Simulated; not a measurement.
# CH9NSi2: molecular dynamics

Purpose: to follow the molecule's vibrations and see whether its bonds hold. The start is relaxed first. Runs: 150 steps of 1 fs under a Langevin thermostat at 200 K; 150 steps of 0.25 fs at constant energy, with velocities drawn for 3000 K. SMILES of the start: C[Si@H](N)[SiH3].

Method: RKS r2SCANh-D4/STO-3G.

### Step 1. Starting point

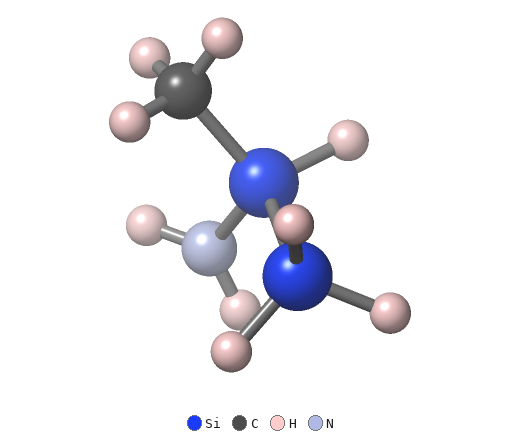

The starting structure, seen from a free direction (silicon blue, carbon dark grey, hydrogen pink, nitrogen light blue).

Coordinates:

```xyz
13

Si    0.0000    0.0000    0.0000
C     0.0000    0.0000    1.8700
H    -0.9996   -0.3092    2.2405
H     0.7676   -0.7111    2.2405
H     0.2320    1.0203    2.2405
Si    2.0935    0.0000   -0.7393
H     2.5508   -1.3762   -0.9079
H     2.1573    0.6939   -2.0222
H     2.9510    0.6823    0.2255
H    -0.6877    1.1914   -0.4862
N    -0.8572   -1.4851   -0.6061
H    -1.3922   -2.1014    0.0704
H    -0.8219   -1.7344   -1.6357
```

### Step 2. Relaxing the start

input.yaml reads:

```yaml
crystal:
  periodic: [false, false, false]
  atoms:
    - { symbol: Si, position_ang: [0.0, 0.0, 0.0] }
    - { symbol: C, position_ang: [0.0, 0.0, 1.87] }
    - { symbol: H, position_ang: [-0.9996, -0.3092, 2.2405] }
    - { symbol: H, position_ang: [0.7676, -0.7111, 2.2405] }
    - { symbol: H, position_ang: [0.232, 1.0203, 2.2405] }
    - { symbol: Si, position_ang: [2.0935, 0.0, -0.7393] }
    - { symbol: H, position_ang: [2.5508, -1.3762, -0.9079] }
    - { symbol: H, position_ang: [2.1573, 0.6939, -2.0222] }
    - { symbol: H, position_ang: [2.951, 0.6823, 0.2255] }
    - { symbol: H, position_ang: [-0.6877, 1.1914, -0.4862] }
    - { symbol: "N", position_ang: [-0.8572, -1.4851, -0.6061] }
    - { symbol: H, position_ang: [-1.3922, -2.1014, 0.0704] }
    - { symbol: H, position_ang: [-0.8219, -1.7344, -1.6357] }
basis:
  gaussian: { orbitals: STO-3G }
hamiltonian:
  xc: r2scanh
  dispersion: d4
relax:
  f_tol: 0.02
  max_steps: 40
```

Command:

```
> dft run input.yaml --threads 1 --pin off --max-ram 2048MiB --backend cpu --events-out ev --progress --plain --runs-dir out
```

Log, shortened:

```text
Warning: RAYON_NUM_THREADS=1 ignored (pool sized by the plan → 1); use --threads N
[...]
Functional definition: r2SCANh
[...]
501 factors; integrals over basis functions are off by at most 1.7e-5 eV
[...]
mean field -18211.61771516 eV, -669.2646067544 hartree, gradient 9.1e-6 eV, S^2 0.000000; 0 other end points of the search recorded, 0 dependent functions left out
[...]
reference -18211.61772213 eV, -669.2646070106 hartree; 25, 25 occupied and 12, 12 virtual orbitals, 501 factors
relax step   1: F+E_penalty+E_count = -18211.69177850 eV  Δ(F+E_penalty+E_count) = +0.000e0 eV  max|allowed force component| = 1.803e0 eV/Å  Δτ_max = 0.0000 Å  (21 SCF iters, accepted)
[...]
relax step   4: F+E_penalty+E_count = -18212.04112572 eV  Δ(F+E_penalty+E_count) = -1.436e-2 eV  max|allowed force component| = 1.919e-1 eV/Å  Δτ_max = 0.0499 Å  (22 SCF iters, accepted)
[...]
relax step   7: F+E_penalty+E_count = -18212.13128074 eV  Δ(F+E_penalty+E_count) = -6.250e-2 eV  max|allowed force component| = 7.622e-1 eV/Å  Δτ_max = 0.1000 Å  (24 SCF iters, accepted)
[...]
relax step  10: F+E_penalty+E_count = -18212.09744752 eV  Δ(F+E_penalty+E_count) = +8.965e-2 eV  max|allowed force component| = 1.029e0 eV/Å  Δτ_max = 0.1722 Å  (24 SCF iters, rejected (line search))
[...]
relax step  13: F+E_penalty+E_count = -18212.19814540 eV  Δ(F+E_penalty+E_count) = -9.931e-4 eV  max|allowed force component| = 1.649e-1 eV/Å  Δτ_max = 0.1168 Å  (24 SCF iters, accepted)
[...]
relax step  14: F+E_penalty+E_count = -18212.20009569 eV  Δ(F+E_penalty+E_count) = -1.950e-3 eV  max|allowed force component| = 1.119e-1 eV/Å  Δτ_max = 0.0122 Å  (19 SCF iters, accepted)
[...]
501 factors; integrals over basis functions are off by at most 1.8e-5 eV
mean field -18212.12857320 eV, -669.2833804409 hartree, gradient 9.0e-6 eV, S^2 0.000000; 0 other end points of the search recorded, 0 dependent functions left out
[...]
reference -18212.12858001 eV, -669.2833806914 hartree; 25, 25 occupied and 12, 12 virtual orbitals, 501 factors
```

### Step 3. More of the same log: start relaxed

Output, continued, shortened:

```text
relax step  15: F+E_penalty+E_count = -18212.20228058 eV  Δ(F+E_penalty+E_count) = -2.185e-3 eV  max|allowed force component| = 6.139e-3 eV/Å  Δτ_max = 0.0688 Å  (23 SCF iters, accepted)
[...]
relax step  18: F+E_penalty+E_count = -18212.20350276 eV  Δ(F+E_penalty+E_count) = +2.773e-4 eV  max|allowed force component| = 1.537e-1 eV/Å  Δτ_max = 0.0976 Å  (23 SCF iters, rejected (line search))
[...]
relax step  21: F+E_penalty+E_count = -18212.20625784 eV  Δ(F+E_penalty+E_count) = -4.973e-4 eV  max|allowed force component| = 8.369e-2 eV/Å  Δτ_max = 0.0732 Å  (24 SCF iters, accepted)
[...]
relax step  24: F+E_penalty+E_count = -18212.20715768 eV  Δ(F+E_penalty+E_count) = -1.942e-4 eV  max|allowed force component| = 8.209e-3 eV/Å  Δτ_max = 0.0365 Å  (24 SCF iters, accepted)
[...]
Atom 3 at     0.545183    -1.066202     2.275229 Å, force    -0.000478     0.000519    -0.000301 eV/Å
Atom 4 at     0.468227     0.695763     2.374269 Å, force    -0.000526    -0.000739    -0.000627 eV/Å
Atom 5 at     2.129155     0.045402    -0.779696 Å, force     0.007978    -0.001036    -0.000400 eV/Å
Atom 6 at     2.960978    -1.026269    -0.290082 Å, force    -0.001818     0.006809    -0.004031 eV/Å
Atom 7 at     2.120728    -0.021300    -2.221425 Å, force    -0.000900    -0.000192     0.009229 eV/Å
Atom 8 at     2.750903     1.293004    -0.405929 Å, force    -0.003413    -0.007921    -0.002415 eV/Å
Atom 9 at    -0.707596     1.113832    -0.324521 Å, force    -0.001894    -0.000777     0.001703 eV/Å
Atom 10 at    -0.732575    -1.577215    -0.559968 Å, force     0.000753     0.002608     0.001845 eV/Å
Atom 11 at    -1.732336    -1.578652    -0.237915 Å, force    -0.000519    -0.000414    -0.000600 eV/Å
Atom 12 at    -0.834006    -1.493719    -1.601859 Å, force     0.000250     0.000460    -0.000012 eV/Å
Dipole moment:    -0.187639     0.223689    -0.074677 e Å
```

Wall time 67 s (1 thread of Intel Xeon Platinum 8488C (Sapphire Rapids), shared host); peak memory 0.17 GiB.

Step by step:

```
step  energy from step 1 (eV)  largest force component (eV/Å)
   1                   0.0000                          1.8031
   2                  -0.2717                          1.0225
   3                  -0.3350                          0.3236
   4                  -0.3493                          0.1919
  5x                  -0.3364                          1.9514
   6                  -0.3770                          1.0283
   7                  -0.4395                          0.7622
   8                  -0.4660                          1.6691
   9                  -0.4953                          0.2722
 10x                  -0.4057                          1.0293
  11                  -0.5026                          0.1220
  12                  -0.5054                          0.0583
  13                  -0.5064                          0.1649
  14                  -0.5083                          0.1119
  15                  -0.5105                          0.0061
 16x                  -0.5073                          0.3220
  17                  -0.5120                          0.0856
 18x                  -0.5117                          0.1537
  19                  -0.5133                          0.0339
  20                  -0.5140                          0.0387
  21                  -0.5145                          0.0837
  22                  -0.5148                          0.0618
  23                  -0.5152                          0.0031
  24                  -0.5154                          0.0082
  25                  -0.5154                          0.0352
  26                  -0.5155                          0.0092
```

Step 1 is the start. 4 steps were tried and not accepted (5, 10, 16, 18; marked x where the table lists them).

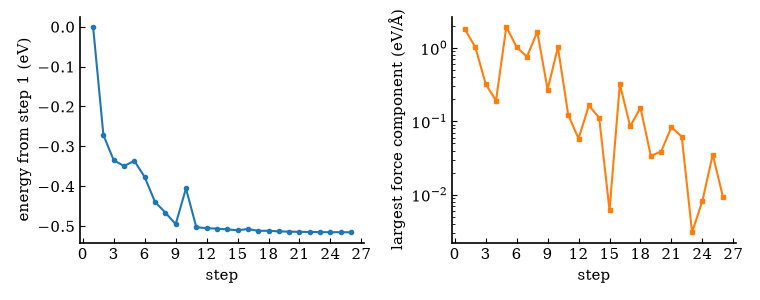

Energy and largest force along the relaxation.

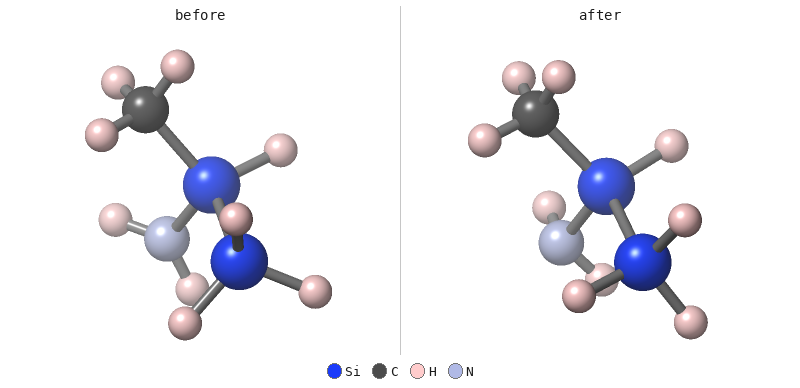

The structure before (left) and after (right), drawn at the same scale.

After: Bond lengths: Si1–C2 1.872 Å, C2–H3 1.094 Å, C2–H4 1.093 Å, C2–H5 1.093 Å, Si1–Si6 2.254 Å, Si6–H7 1.442 Å, Si6–H8 1.443 Å, Si6–H9 1.443 Å, Si1–H10 1.456 Å, Si1–N11 1.791 Å, N11–H12 1.050 Å, N11–H13 1.050 Å. Angles (14 of 21 angles, heavy atoms first): C2–Si1–Si6 112.7°, C2–Si1–N11 106.6°, Si6–Si1–N11 108.7°, Si1–C2–H3 111.1°, Si1–C2–H4 111.3°, Si1–C2–H5 111.3°, C2–Si1–H10 107.1°, Si6–Si1–H10 109.6°, H10–Si1–N11 112.2°, Si1–Si6–H7 111.7°, Si1–Si6–H8 111.1°, Si1–Si6–H9 110.6°, Si1–N11–H12 107.8°, Si1–N11–H13 108.2°.

### Step 4. Run 1

150 steps of 1 fs under a Langevin thermostat at 200 K, from the relaxed start.

input.yaml reads:

```yaml
crystal:
  periodic: [false, false, false]
  atoms:
    - { symbol: Si, position_ang: [0.037061, -0.079741, 0.049585] }
    - { symbol: C, position_ang: [0.006594, -0.184586, 1.918886] }
    - { symbol: H, position_ang: [-1.018716, -0.249818, 2.293427] }
    - { symbol: H, position_ang: [0.545183, -1.066202, 2.275229] }
    - { symbol: H, position_ang: [0.468227, 0.695763, 2.374269] }
    - { symbol: Si, position_ang: [2.129155, 0.045402, -0.779696] }
    - { symbol: H, position_ang: [2.960978, -1.026269, -0.290082] }
    - { symbol: H, position_ang: [2.120728, -0.0213, -2.221425] }
    - { symbol: H, position_ang: [2.750903, 1.293004, -0.405929] }
    - { symbol: H, position_ang: [-0.707596, 1.113832, -0.324521] }
    - { symbol: "N", position_ang: [-0.732575, -1.577215, -0.559968] }
    - { symbol: H, position_ang: [-1.732336, -1.578652, -0.237915] }
    - { symbol: H, position_ang: [-0.834006, -1.493719, -1.601859] }
basis:
  gaussian: { orbitals: STO-3G }
hamiltonian:
  xc: r2scanh
  dispersion: d4
md:
  timestep: 1.0
  n_steps: 150
  ensemble: nvt_langevin
  temperature: 200.0
  initial_velocities: maxwell_boltzmann
  seed: 565086
  friction: 0.001
```

Command:

```
> dft run input.yaml --threads 1 --pin off --max-ram 2048MiB --backend cpu --events-out ev --progress --plain --runs-dir out
```

Log, shortened:

```text
Warning: RAYON_NUM_THREADS=1 ignored (pool sized by the plan → 1); use --threads N
[...]
Functional definition: r2SCANh
[...]
503 factors; integrals over basis functions are off by at most 1.5e-5 eV
[...]
mean field -18212.13356012 eV, -669.2835637069 hartree, gradient 1.5e-5 eV, S^2 0.000000; 0 other end points of the search recorded, 0 dependent functions left out
[...]
reference -18212.13356694 eV, -669.2835639575 hartree; 25, 25 occupied and 12, 12 virtual orbitals, 503 factors
md step     0: t =     0.00 fs  T =   184.6 K  F+E_penalty+E_count = -18212.20728512 eV  E_kin = 0.310224 eV  (20 SCF iters)
[...]
md step    18: t =    18.00 fs  T =   130.8 K  F+E_penalty+E_count = -18212.13208396 eV  E_kin = 0.219735 eV  (25 SCF iters, 3 dispersion substeps)
[...]
md step    36: t =    36.00 fs  T =    93.4 K  F+E_penalty+E_count = -18212.06998501 eV  E_kin = 0.157026 eV  (25 SCF iters, 3 dispersion substeps)
[...]
md step    54: t =    54.00 fs  T =    91.0 K  F+E_penalty+E_count = -18212.07384291 eV  E_kin = 0.152837 eV  (25 SCF iters, 3 dispersion substeps)
[...]
md step    72: t =    72.00 fs  T =    73.0 K  F+E_penalty+E_count = -18212.04764281 eV  E_kin = 0.122604 eV  (26 SCF iters, 3 dispersion substeps)
md step    73: t =    73.00 fs  T =    78.7 K  F+E_penalty+E_count = -18212.06317030 eV  E_kin = 0.132242 eV  (24 SCF iters, 3 dispersion substeps)
md step    74: t =    74.00 fs  T =    85.7 K  F+E_penalty+E_count = -18212.07689047 eV  E_kin = 0.143991 eV  (26 SCF iters, 3 dispersion substeps)
```

### Step 5. The output, continued: dynamics from the start

Output, continued, shortened:

```text
md step    75: t =    75.00 fs  T =    81.5 K  F+E_penalty+E_count = -18212.06955858 eV  E_kin = 0.137024 eV  (26 SCF iters, 3 dispersion substeps)
[...]
md step    94: t =    94.00 fs  T =    68.7 K  F+E_penalty+E_count = -18212.05791782 eV  E_kin = 0.115416 eV  (24 SCF iters, 3 dispersion substeps)
[...]
md step   113: t =   113.00 fs  T =    76.1 K  F+E_penalty+E_count = -18212.08411467 eV  E_kin = 0.127836 eV  (24 SCF iters, 3 dispersion substeps)
[...]
md step   132: t =   132.00 fs  T =    90.2 K  F+E_penalty+E_count = -18212.08883939 eV  E_kin = 0.151528 eV  (24 SCF iters, 3 dispersion substeps)
[...]
md step   149: t =   149.00 fs  T =    86.6 K  F+E_penalty+E_count = -18212.05059862 eV  E_kin = 0.145478 eV  (24 SCF iters, 3 dispersion substeps)
[...]
Atom 3 at     0.328535    -1.096568     2.415062 Å, force     0.066515    -0.595152     0.011166 eV/Å
Atom 4 at     0.221248     0.643781     2.455354 Å, force    -0.371152    -0.361670    -0.418233 eV/Å
Atom 5 at     2.171955    -0.131846    -0.644307 Å, force     0.594389    -0.045189     0.365903 eV/Å
Atom 6 at     3.112129    -0.872628     0.157925 Å, force    -0.093780     0.072089     0.254117 eV/Å
Atom 7 at     2.202982    -0.786092    -1.894732 Å, force    -0.052999    -0.327455    -0.872577 eV/Å
Atom 8 at     2.717349     1.176067    -0.859160 Å, force    -0.004749     0.289317     0.072940 eV/Å
Atom 9 at    -0.602061     1.050684    -0.294395 Å, force    -0.328340     0.532637    -0.284071 eV/Å
Atom 10 at    -0.710115    -1.621062    -0.650069 Å, force    -0.692155     0.739782     1.505501 eV/Å
Atom 11 at    -1.741291    -1.394433    -0.713423 Å, force     0.383583    -0.347944    -0.164872 eV/Å
Atom 12 at    -0.426216    -1.784691    -1.627326 Å, force     0.272591     0.223386    -0.777594 eV/Å
Dipole moment:    -0.110428     0.243753    -0.132609 e Å
```

It took 6.3 min on 1 thread of Intel Xeon Platinum 8488C (Sapphire Rapids), shared host; peak memory 0.14 GiB.

### Step 6. The trajectory

One step in 11; energies are changes from step 0:

```
time (fs)  T (K)  potential energy change (meV/atom)
      0.0    185                                 0.0
     11.0     74                                13.1
     22.0     95                                10.9
     33.0     88                                11.7
     44.0     83                                12.2
     55.0     91                                10.5
     66.0     79                                10.7
     77.0     73                                11.1
     88.0     70                                10.8
     99.0     80                                 9.0
    110.0     76                                 9.6
    121.0     72                                11.1
    132.0     90                                 9.1
    143.0     93                                10.3
    150.0     87                                12.5
```

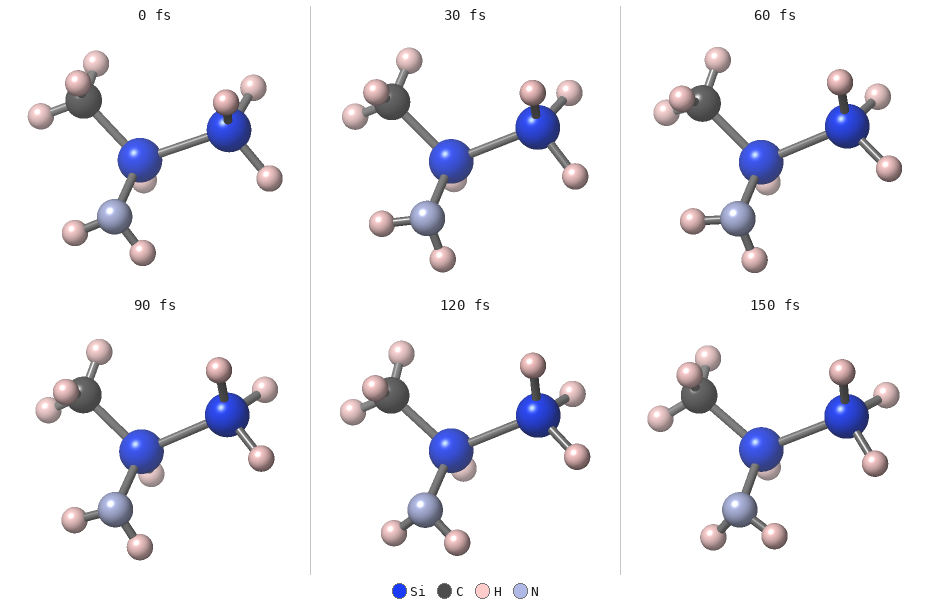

The system at six times, viewed from a chosen angle. Sticks join atoms within a bonding distance in each frame.

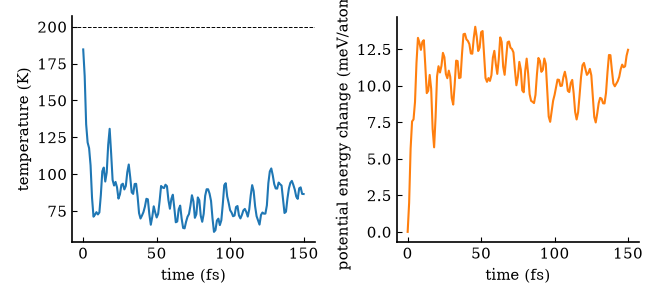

Traces against time; each panel has its own scale. The dashed line is the set temperature.

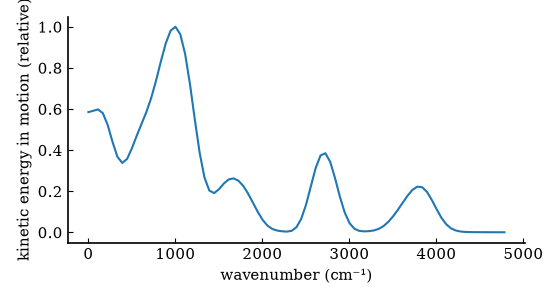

Power spectrum of the mass-weighted velocities; a run of 150 fs resolves no finer than about 440 cm⁻¹.

Maxima of the velocity power spectrum (cm⁻¹, relative height; resolution about 440 cm⁻¹): 1000 (100), 1670 (26), 2720 (38).

### Step 7. Positions and forces

Positions (Å) and forces (eV/Å):

```xyz
13
time_fs=19.0 T=114 dE=0.1019
Si    0.052   -0.072    0.026   -0.781   -0.024    0.812
C    -0.032   -0.194    1.900   -0.036    0.636    0.259
H    -1.059   -0.072    2.268    0.094    0.004   -0.178
H     0.315   -1.156    2.263    0.193   -0.326   -0.010
H     0.572    0.581    2.401   -0.151   -0.233   -0.248
Si    2.127    0.021   -0.738    1.211    0.567   -0.660
H     3.034   -0.903   -0.108   -0.119   -0.195    0.039
H     2.269   -0.136   -2.185   -0.235   -0.033    0.499
H     2.664    1.333   -0.431   -0.096   -0.115   -0.064
H    -0.675    1.136   -0.355    0.092   -0.111   -0.010
N    -0.716   -1.555   -0.595   -0.208   -0.305    0.902
H    -1.639   -1.720   -0.093    0.544    0.288   -0.390
H    -0.998   -1.314   -1.556   -0.511   -0.153   -0.952
13
time_fs=38.0 T=74 dE=0.1758
Si    0.022   -0.069    0.034    0.647   -0.519   -0.854
C    -0.049   -0.207    1.885    0.220    0.505    0.862
H    -1.025    0.044    2.302   -0.222    0.004   -0.124
H     0.185   -1.212    2.229    0.114   -0.278   -0.056
H     0.668    0.470    2.386   -0.236   -0.281   -0.378
Si    2.184    0.016   -0.714   -1.276   -0.319    0.960
H     2.932   -0.973    0.021    0.285    0.184   -0.007
H     2.118   -0.403   -2.058    0.293   -0.093   -0.938
H     2.758    1.329   -0.610    0.201    0.055    0.005
H    -0.679    1.126   -0.374   -0.211    0.193   -0.019
N    -0.733   -1.579   -0.648    0.349    0.123    2.250
H    -1.563   -1.769   -0.003    0.417    0.040   -0.820
H    -1.153   -1.400   -1.567   -0.582    0.387   -0.882
13
time_fs=56.0 T=93 dE=0.1343
Si    0.019   -0.084    0.016    0.388    0.436    0.001
C    -0.061   -0.215    1.884    0.317    0.214    0.338
H    -1.028    0.096    2.279   -0.179    0.072   -0.021
H     0.098   -1.244    2.209    0.022   -0.179   -0.086
H     0.704    0.388    2.400   -0.217   -0.064   -0.307
Si    2.179   -0.017   -0.690    0.622    0.157   -0.808
H     3.075   -0.792    0.127   -0.171   -0.221    0.168
H     2.444   -0.447   -2.076   -0.474    0.128    0.711
H     2.741    1.314   -0.625   -0.253    0.080    0.052
H    -0.715    1.113   -0.426    0.279   -0.290    0.182
N    -0.722   -1.563   -0.638   -0.173   -0.423    0.966
H    -1.562   -1.791   -0.029    0.334    0.144   -0.513
H    -1.137   -1.300   -1.547   -0.495   -0.053   -0.682
13
time_fs=75.0 T=82 dE=0.1377
Si    0.064   -0.098    0.004   -0.981   -0.937    0.607
C    -0.073   -0.218    1.874    0.600    0.365   -0.010
H    -1.039    0.128    2.250    0.011   -0.058   -0.028
H     0.086   -1.244    2.199   -0.091   -0.208    0.090
H     0.715    0.386    2.351   -0.339   -0.096   -0.052
Si    2.183   -0.037   -0.662    0.028    0.570    0.933
H     3.013   -0.754    0.280    0.086    0.029   -0.226
H     2.321   -0.541   -1.968    0.288   -0.401   -0.894
H     2.559    1.359   -0.657    0.225   -0.137   -0.056
H    -0.583    1.139   -0.355   -0.242    0.198   -0.270
N    -0.760   -1.587   -0.619    0.995    0.651   -0.612
H    -1.637   -1.781   -0.099   -0.459    0.240    0.165
H    -1.069   -1.389   -1.608   -0.120   -0.216    0.354
13
time_fs=94.0 T=69 dE=0.1494
Si    0.054   -0.132    0.016    0.742    0.848   -0.485
C    -0.075   -0.230    1.876    0.205    0.671   -0.159
H    -1.081    0.080    2.159   -0.001   -0.025    0.430
H     0.090   -1.253    2.197   -0.028   -0.298    0.192
H     0.669    0.412    2.383   -0.489   -0.241   -0.198
Si    2.218   -0.042   -0.649    0.102   -0.886   -1.068
H     3.073   -0.797    0.236   -0.023    0.139    0.127
H     2.367   -0.713   -1.965   -0.124    0.601    0.800
H     2.753    1.298   -0.769   -0.137   -0.076    0.062
H    -0.642    1.061   -0.488    0.184   -0.193    0.343
N    -0.771   -1.587   -0.593    0.454   -0.186   -0.723
H    -1.721   -1.445   -0.197   -0.899   -0.330   -0.050
H    -0.929   -1.468   -1.641    0.015   -0.024    0.728
13
time_fs=112.0 T=71 dE=0.1352
Si    0.063   -0.125    0.022   -0.056   -1.099    0.794
C    -0.123   -0.237    1.918    0.852    0.464   -1.060
H    -1.150   -0.015    2.213    0.064   -0.025    0.202
H     0.159   -1.235    2.238   -0.164   -0.321    0.248
H     0.579    0.464    2.398   -0.478   -0.093    0.015
Si    2.241   -0.077   -0.665   -0.535    0.775    0.973
H     3.141   -0.677    0.290   -0.069   -0.156   -0.095
H     2.426   -0.638   -1.946    0.120   -0.527   -0.759
H     2.641    1.310   -0.774   -0.039   -0.093    0.014
H    -0.581    1.108   -0.328   -0.235    0.416   -0.359
N    -0.803   -1.602   -0.589    1.586    0.432   -0.473
H    -1.817   -1.492   -0.418   -0.746    0.204   -0.031
H    -0.713   -1.622   -1.646   -0.300    0.025    0.532
13
time_fs=131.0 T=90 dE=0.1192
Si    0.070   -0.160    0.066   -0.177    1.065   -0.593
C    -0.151   -0.254    1.908    0.470    1.002   -0.019
H    -1.214   -0.162    2.139    0.085   -0.051    0.345
H     0.237   -1.192    2.274   -0.062   -0.564    0.281
H     0.420    0.546    2.414   -0.514   -0.260   -0.124
Si    2.205   -0.096   -0.658   -0.101   -0.670   -0.514
H     3.088   -0.753    0.281    0.056    0.117   -0.140
H     2.333   -0.769   -1.971   -0.038    0.447    0.805
H     2.593    1.282   -0.809    0.169    0.007   -0.015
H    -0.573    1.081   -0.435    0.241   -0.494    0.419
N    -0.762   -1.573   -0.596    0.324   -0.441   -0.200
H    -1.789   -1.389   -0.621   -0.164    0.026   -0.086
H    -0.490   -1.621   -1.606   -0.289   -0.183   -0.159
13
time_fs=150.0 T=87 dE=0.1620
Si    0.064   -0.155    0.081    0.063   -1.093    0.107
C    -0.169   -0.260    1.944    0.265    0.990   -0.152
H    -1.241   -0.322    2.128   -0.102   -0.076    0.353
H     0.329   -1.097    2.415    0.067   -0.595    0.011
H     0.221    0.644    2.455   -0.371   -0.362   -0.418
Si    2.172   -0.132   -0.644    0.594   -0.045    0.366
H     3.112   -0.873    0.158   -0.094    0.072    0.254
H     2.203   -0.786   -1.895   -0.053   -0.328   -0.873
H     2.717    1.176   -0.859   -0.005    0.289    0.073
H    -0.602    1.051   -0.294   -0.328    0.533   -0.284
N    -0.710   -1.621   -0.650   -0.692    0.740    1.506
H    -1.741   -1.394   -0.713    0.384   -0.348   -0.165
H    -0.426   -1.785   -1.627    0.273    0.223   -0.778
```

Reading of run 1. Against a set 200 K the second half averages 81 K with a spread of 10 K; 10 meV/atom has gone into potential energy, and a thermostat that acts over some 1000 fs has not made it up in 150 fs. The bonding pattern survives the run.

[end of part 1 of 2]
